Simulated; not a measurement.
# Single-point calculation, with input and output: CH5BOSi

CH5BOSi, multiplicity 3, SMILES O=CB[SiH3], computed with BHLYP/cc-pVDZ, UKS.

The geometry is that of the parent species in another charge or spin state. The geometry comes from this level: PBE0-D4/def2-TZVP.

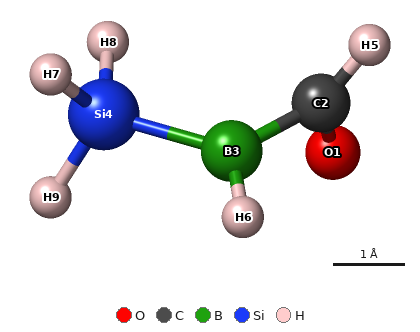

The structure (ball-and-stick view, seen at a tilt; atoms are numbered from 1 in the order of the input).

**Key numbers**

| quantity | value |
| --- | --- |
| outcome | converged |
| total energy | −430.424417 hartree |
| basis functions | 85 |
| ⟨S²⟩ | 2.021 |
| SCF solution under orbital rotations | stable |
| HOMO (either spin) | −5.44 eV |
| LUMO (either spin) | −3.17 eV |
| hardware | 1 thread of Arm Neoverse V1, 24 GiB of memory available, shared host |
| wall time | 25 s |
| peak memory | 0.39 GiB |

**Input**
```yaml
crystal:
  periodic: [false, false, false]
  atoms:
    - symbol: O
      position_ang: [1.060000, 1.660600, -0.887400]
    - symbol: C
      position_ang: [0.382900, 0.824100, -1.467700]
    - symbol: B
      position_ang: [-0.549900, 0.473800, -0.302100]
    - symbol: Si
      position_ang: [-0.033900, -0.897000, 1.073900]
    - symbol: H
      position_ang: [0.558700, 0.558900, -2.523900]
    - symbol: H
      position_ang: [-1.528900, 1.149300, -0.182900]
    - symbol: H
      position_ang: [-1.009100, -2.021200, 0.959700]
    - symbol: H
      position_ang: [1.333000, -1.442600, 0.858300]
    - symbol: H
      position_ang: [-0.124400, -0.352200, 2.455000]
basis:
  gaussian: {orbitals: cc-pVDZ}
magnetization: {spin_polarized: true, initial_magnetization: 2}
hamiltonian: {xc: {name: BHLYP}}
accuracy: high
output: {orbitals: {seedname: orbitals}}
```

Launch command:
```bash
dft run run.yaml --threads 1 --pin off --max-ram 2610MiB --events-out events.jsonl --progress --plain --runs-dir runs
```

**What the program printed**
```
Functional definition: BHLYP
  name "BHLYP"
  parameter a = 0.5
  exchange = (1 - a)*b88_x + a*exact_x
  correlation = lyp_c
2002 factors; integrals over basis functions are off by at most 3.8e-9 eV
mean field evaluation 1: about -11710.0413 eV, gradient 1.9e1 eV
mean field evaluation 2: about -11710.1355 eV, gradient 2.3e1 eV
mean field evaluation 4: about -11712.2854 eV, gradient 2.5e0 eV
mean field evaluation 8: about -11712.4356 eV, gradient 3.6e-1 eV
mean field evaluation 16: about -11712.4450 eV, gradient 1.6e-2 eV
mean field evaluation 32: about -11712.4450 eV, gradient 2.7e-5 eV
mean field -11712.44503531 eV, -430.4244160674 hartree, gradient 9.5e-8 eV, S^2 2.020591; 2 other end points of the search recorded, 0 dependent functions left out
reference -11712.44506353 eV, -430.4244171042 hartree; 20, 18 occupied and 65, 67 virtual orbitals, 2002 factors
Total energy: -11712.44506353 eV, -430.4244171042 hartree
```
